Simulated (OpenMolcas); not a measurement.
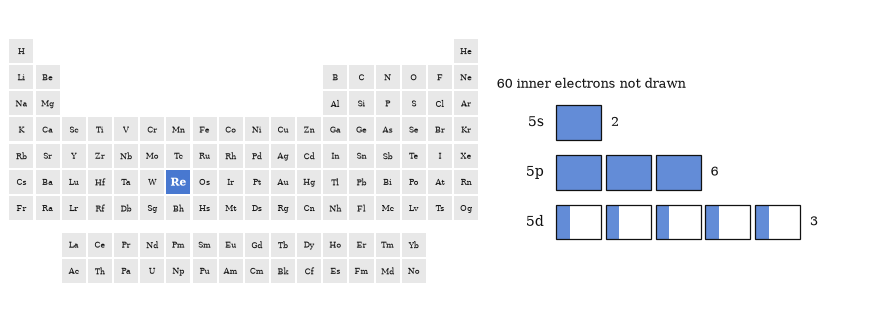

Figure 1. Left, the place of rhenium in the periodic table; right, the outer shells of the leading configuration of the lowest level: a box for each of the 2l + 1 orbitals, shaded by the share of the shell that is filled, with the electron count at the right.

## Re⁴⁺ complex: multiconfigurational calculation

System: Re⁴⁺ with 6 ligands (F; octahedron, 1.934 Å), embedded in Cs2GeF6 by model potentials and point charges, whose field is part of the energies.
Method: state-averaged SS-CASPT2, IPEA shift 0.25, imaginary shift 0.1 hartree, closed shells 5s 5p of the metal and the valence shells of the ligands correlated, active space 3 electrons in the shell 5d, basis ANO-RCC-VDZP on the metal and ANO-RCC-VDZP on the ligands, DKH2 scalar Hamiltonian, spin-orbit coupling by RASSI with atomic mean-field integrals (OpenMolcas).

### Input
```
&GATEWAY
Basis set
Re.ANO-RCC-VDZP.
Re1 0.0 0.0 0.0 Angstrom
End of basis
Basis set
F.ANO-RCC-VDZP.
L1 1.934000 0.000000 0.000000 Angstrom
L2 0.000000 1.934000 0.000000 Angstrom
L3 0.000000 0.000000 1.934000 Angstrom
End of basis
Basis set
Cs.EMB-AIMP.Seijo.0s.0s.ECP.Cs2GeF6.
PseudoCharge
* 16 symmetry-unique lattice sites within 7.6 angstrom
End of basis
Basis set
F.EMB-AIMP.Seijo.0s.0s.ECP.Cs2GeF6.
PseudoCharge
* 27 symmetry-unique lattice sites within 7.6 angstrom
End of basis
Basis set
Ge.EMB-AIMP.Seijo.0s.0s.ECP.Cs2GeF6.
PseudoCharge
* 6 symmetry-unique lattice sites within 7.6 angstrom
End of basis
Symmetry
XYZ
AngMom=0.0 0.0 0.0
AMFI
RICD
XField
1358 Angstrom 0
* Evjen-weighted lattice charges
&SEWARD
&RASSCF
FileOrb=start.orb
Symmetry=1
Spin=4
nActEl=3 0 0
Inactive=30 34
Ras2=5 0
CIRoot=10 10 1
SDav=10
CIMx=300
Iter=150 100
PrWF=0.3
OrbListing=Nothing
MaxOrb=0
LevShft=1.0
>>> COPY $Project.JobIph JOB001
&RASSCF
FileOrb=start.orb
Symmetry=1
Spin=2
nActEl=3 0 0
Inactive=30 34
Ras2=5 0
CIRoot=40 40 1
SDav=40
CIMx=300
Iter=150 100
PrWF=0.3
OrbListing=Nothing
MaxOrb=0
LevShft=1.0
>>> COPY $Project.JobIph JOB002
&RASSI
NrOfJobIphs=2 10 40
1 2 3 4 5 6 7 8 9 10
1 2 3 4 5 6 7 8 9 10 11 12 13 14 15 16 17 18 19 20 21 22 23 24 25 26 27
28 29 30 31 32 33 34 35 36 37 38 39 40
IphNames
JOB001
JOB002
EJob
SpinOrbit
DIPRint=1.0
SOCoupling=1000.0
Subsets=2
Property=9
'ANGMOM' 1 'ANGMOM' 2 'ANGMOM' 3 'MLTPL  1' 1 'MLTPL  1' 2 'MLTPL  1' 3
'AMFI' 1 'AMFI' 2 'AMFI' 3
SOProperty=3
'ANGMOM' 1 'ANGMOM' 2 'ANGMOM' 3
>>> COPY JOB001 $Project.JobIph
&CASPT2
Multistate=10 1 2 3 4 5 6 7 8 9 10
NoMult
Frozen=17 19
IPEA=0.25
Imaginary=0.1
MaxIter=60
WThr=0.0 0.3 0.05
PrWF=0.5
NoMix
>>> COPY JOB002 $Project.JobIph
&CASPT2
Multistate=40 1 2 3 4 5 6 7 8 9 10 11 12 13 14 15 16 17 18 19 20 21 22
23 24 25 26 27 28 29 30 31 32 33 34 35 36 37 38 39 40
NoMult
Frozen=17 19
IPEA=0.25
Imaginary=0.1
MaxIter=60
WThr=0.0 0.3 0.05
PrWF=0.5
NoMix
```

The file start.orb holds starting orbitals from an earlier step. A driver script formed the levels outside the program, from RASSI's spin-orbit matrix and the CASPT2 energies (for multi-state variants, the effective Hamiltonian), averaged over the components of each term or state. The log and the time are those of the CASPT2 step.

Hardware: 1 thread of Arm Neoverse V2, 24 GiB of memory available, shared host.

Launched with:
```bash
OMP_NUM_THREADS=1 MOLCAS_MEM=2457 MOLCAS_PROJECT=a pymolcas a.inp > a.log  # once for each step of the input, in one work folder
```

### Output (extracts)
```
--- CASPT2 ---
Orbital specifications:
      -----------------------

      Symmetry species                           1   2
                                                ag  au
      Frozen orbitals                           17  19
      Inactive orbitals                         13  15
      Active orbitals                            5   0
      Secondary orbitals                        43  40
      Deleted orbitals                           0   0
      Number of basis functions                 78  74
Type of calculation                        SS-CASPT2
      Fock operator                              state-specific
      IPEA shift                                 0.25
      Real shift                                 0.00
      Imaginary shift                            0.10
      The input orbitals will be transformed to quasi-canonical
Reference energy:      -17274.6282035607
      E2 (Non-variational):      -1.5452357143
      Shift correction:          -0.0011729035
      E2 (Variational):          -1.5464086178
      Total energy:          -17276.1746121785
      Residual norm:              0.0000007430
      Reference weight:           0.72491
      Contributions to the CASPT2 correlation energy
      Active & Virtual Only:         -0.0082376179
      One Inactive Excited:          -0.1378557550
      Two Inactive Excited:          -1.3991423414
Reference energy:      -17274.4545879819
      E2 (Non-variational):      -1.5447413560
      Shift correction:          -0.0011915751
      E2 (Variational):          -1.5459329312
      Total energy:          -17276.0005209131
      Residual norm:              0.0000009840
      Reference weight:           0.72377
      Contributions to the CASPT2 correlation energy
      Active & Virtual Only:         -0.0080592164
      One Inactive Excited:          -0.1470925327
      Two Inactive Excited:          -1.3895896069
::    CASPT2 Root  1     Total energy: -17276.17461218
::    CASPT2 Root  2     Total energy: -17276.00052091
::    CASPT2 Root  3     Total energy: -17276.00056425
::    CASPT2 Root  4     Total energy: -17276.00053576
::    CASPT2 Root  5     Total energy: -17275.97159654
::    CASPT2 Root  6     Total energy: -17275.97164111
::    CASPT2 Root  7     Total energy: -17275.97160402
::    CASPT2 Root  8     Total energy: -17275.81857266
::    CASPT2 Root  9     Total energy: -17275.81857548
::    CASPT2 Root 10     Total energy: -17275.81857299
--- CASPT2 ---
Orbital specifications:
      -----------------------

      Symmetry species                           1   2
                                                ag  au
      Frozen orbitals                           17  19
      Inactive orbitals                         13  15
      Active orbitals                            5   0
      Secondary orbitals                        43  40
      Deleted orbitals                           0   0
      Number of basis functions                 78  74
Type of calculation                        SS-CASPT2
      Fock operator                              state-specific
      IPEA shift                                 0.25
      Real shift                                 0.00
      Imaginary shift                            0.10
      The input orbitals will be transformed to quasi-canonical
Reference energy:      -17274.5648529517
      E2 (Non-variational):      -1.5561100978
      Shift correction:          -0.0012071886
      E2 (Variational):          -1.5573172864
      Total energy:          -17276.1221702381
      Residual norm:              0.0000004103
      Reference weight:           0.72221
      Contributions to the CASPT2 correlation energy
      Active & Virtual Only:         -0.0118599127
      One Inactive Excited:          -0.1403229635
      Two Inactive Excited:          -1.4039272217
Reference energy:      -17274.5648529516
      E2 (Non-variational):      -1.5564678582
      Shift correction:          -0.0012064217
      E2 (Variational):          -1.5576742799
      Total energy:          -17276.1225272315
      Residual norm:              0.0000004262
      Reference weight:           0.72214
      Contributions to the CASPT2 correlation energy
      Active & Virtual Only:         -0.0118266722
      One Inactive Excited:          -0.1407127593
      Two Inactive Excited:          -1.4039284267
::    CASPT2 Root  1     Total energy: -17276.12217024
::    CASPT2 Root  2     Total energy: -17276.12252723
::    CASPT2 Root  3     Total energy: -17276.12226139
::    CASPT2 Root  4     Total energy: -17276.12236628
::    CASPT2 Root  5     Total energy: -17276.12223393
::    CASPT2 Root  6     Total energy: -17276.08959692
::    CASPT2 Root  7     Total energy: -17276.08976042
::    CASPT2 Root  8     Total energy: -17276.08962200
::    CASPT2 Root  9     Total energy: -17275.96408395
::    CASPT2 Root 10     Total energy: -17275.95484222
::    CASPT2 Root 11     Total energy: -17275.95484323
::    CASPT2 Root 12     Total energy: -17275.95485788
::    CASPT2 Root 13     Total energy: -17275.95268936
::    CASPT2 Root 14     Total energy: -17275.95254815
::    CASPT2 Root 15     Total energy: -17275.95255501
::    CASPT2 Root 16     Total energy: -17275.94841372
::    CASPT2 Root 17     Total energy: -17275.94863628
::    CASPT2 Root 18     Total energy: -17275.93564914
::    CASPT2 Root 19     Total energy: -17275.93779348
::    CASPT2 Root 20     Total energy: -17275.93779212
::    CASPT2 Root 21     Total energy: -17275.91983078
::    CASPT2 Root 22     Total energy: -17275.91985803
::    CASPT2 Root 23     Total energy: -17275.91966060
::    CASPT2 Root 24     Total energy: -17275.91645045
::    CASPT2 Root 25     Total energy: -17275.87361371
::    CASPT2 Root 26     Total energy: -17275.87366372
::    CASPT2 Root 27     Total energy: -17275.78302096
::    CASPT2 Root 28     Total energy: -17275.78301693
::    CASPT2 Root 29     Total energy: -17275.78284256
::    CASPT2 Root 30     Total energy: -17275.77738508
```

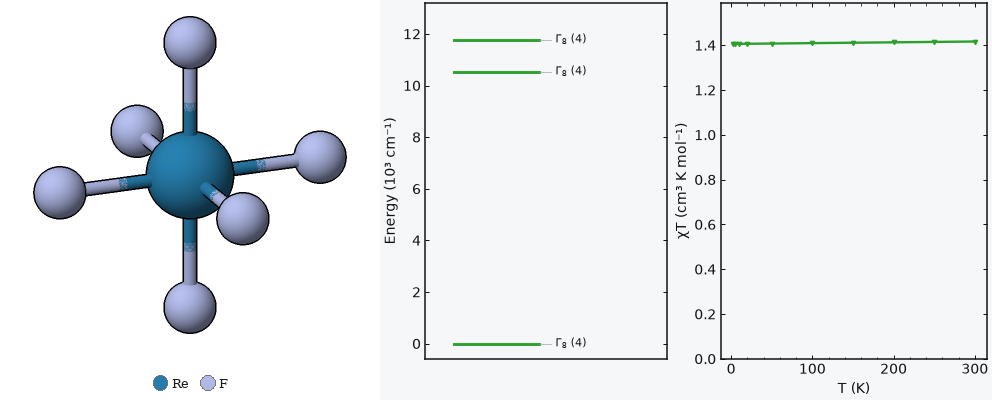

Figure 2. Re⁴⁺ (5d³) as a dopant in Cs₂GeF₆, a cluster with its 6 nearest F⁻ at 1.934 Å (octahedron) embedded in model potentials and point charges; the geometry was set, not optimised, and its levels and susceptibility. Labels give the representation in O, Td, D4 or D3 as the site allows (double group for half-integer spin) where it could be assigned and, in brackets, the degeneracy; spin-free states, where drawn, share the zero of the spin-orbit levels. Powder susceptibility by Van Vleck's formula. The ground level is Γ₈, 4-fold degenerate, 95 % from states of spin multiplicity 4. The next level lies at 10,500 cm⁻¹ (Γ₈). χT is 1.41 cm³ K mol⁻¹ at 2 K and 1.42 at 300 K, an effective moment of 3.37 μB.

### Key numbers

- outcome: converged; degenerate states are split by up to 471 cm⁻¹
- energy of the lowest spin-free term: −17276.17461 hartree
- energy of the lowest spin-orbit level: −17276.18184 hartree
- CASPT2 correlation energy: −1.5464 hartree
- largest spread among components of a term: 470.6 cm⁻¹
- lowest reference weight: 0.714
- wall time: 2.2 min
- peak memory: 0.6 GiB

### Notes

The components of ²T1, which symmetry makes degenerate, are split by 471 cm⁻¹ in CASPT2, and those of 1 more by over 50 cm⁻¹. This is an artefact; the levels of such states rest on averages and are uncertain by about as much. Limits: covalent bonds, ligand orbitals missing from the active space; the geometry is set by hand, with no relaxation.
